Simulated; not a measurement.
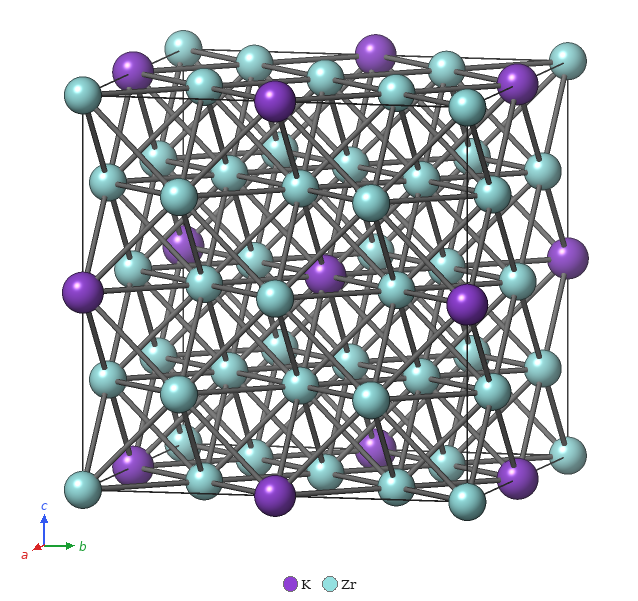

Ball-and-stick drawing of the structure, looking slightly off an axis. The frame is the conventional unit cell; atoms at its boundary are shown with their periodic copies. Cell: a = 9.19 Å, b = 9.19 Å, c = 9.19 Å, α = 90.00°, β = 90.00°, γ = 90.00°.

Provenance: a random cell made by a generator, so it need not be a real form of the compound. Earlier steps of the study, as a rule a relaxation of our own, may have changed the cell and positions, so they can lie some per cent off the listed ones. It was run through an electronic-structure code as a DFT input.

Explain the picture.

The structure is one of KZr$_{7}$. Space group Fm-3m (No. 225), lattice face-centred cubic. With Z = 4, the cell contains 4 K, 28 Zr. K bonds to twelve Zr in a cuboctahedral arrangement at about 3.2 Å. Zr takes two kinds of site: 24d with ten Zr and two K in a cuboctahedral arrangement (about 3.2 Å to Zr, 3.2 Å to K); 4a with twelve Zr in a cuboctahedral arrangement at about 3.2 Å. The bonds build a three-dimensional framework.

The calculation used an electronic-structure code, DFT PBE, scalar-relativistic, plane waves, PAW, with plane waves up to 420 eV, k-points about 0.15 Å⁻¹ apart, Gaussian smearing of 0.1 eV, no spin polarisation.

What does the calculation say: metal or gapped?

A metal: bands cross the Fermi level.

What are the atomic charges by Bader's partition?

K +0.37 e; Zr -0.13 to -0.04 e.

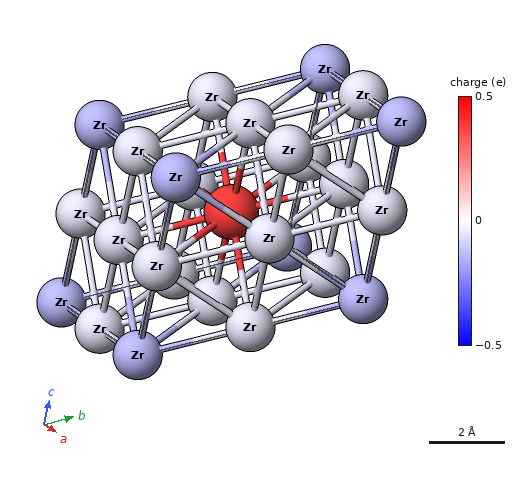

The atoms coloured by those charges. The run's cell of 8 atoms is drawn, so axes and origin can differ from the first picture.

Do the forces and the stress vanish for this geometry?

Yes. All forces vanish to within 0.01 eV/Å. The pressure is 0.0 GPa, close to zero.

The PBE single point behind this (8 atoms in its input) took 81 s of wall time on one thread of AMD EPYC 9R14 (Zen 4), with a peak memory of 0.92 GiB. Command: `dft run input.yaml --threads 1 --pin off --max-ram 2560MiB --backend cpu --events-out ev --progress --plain --runs-dir out`. The host was shared, and the program was a development build.
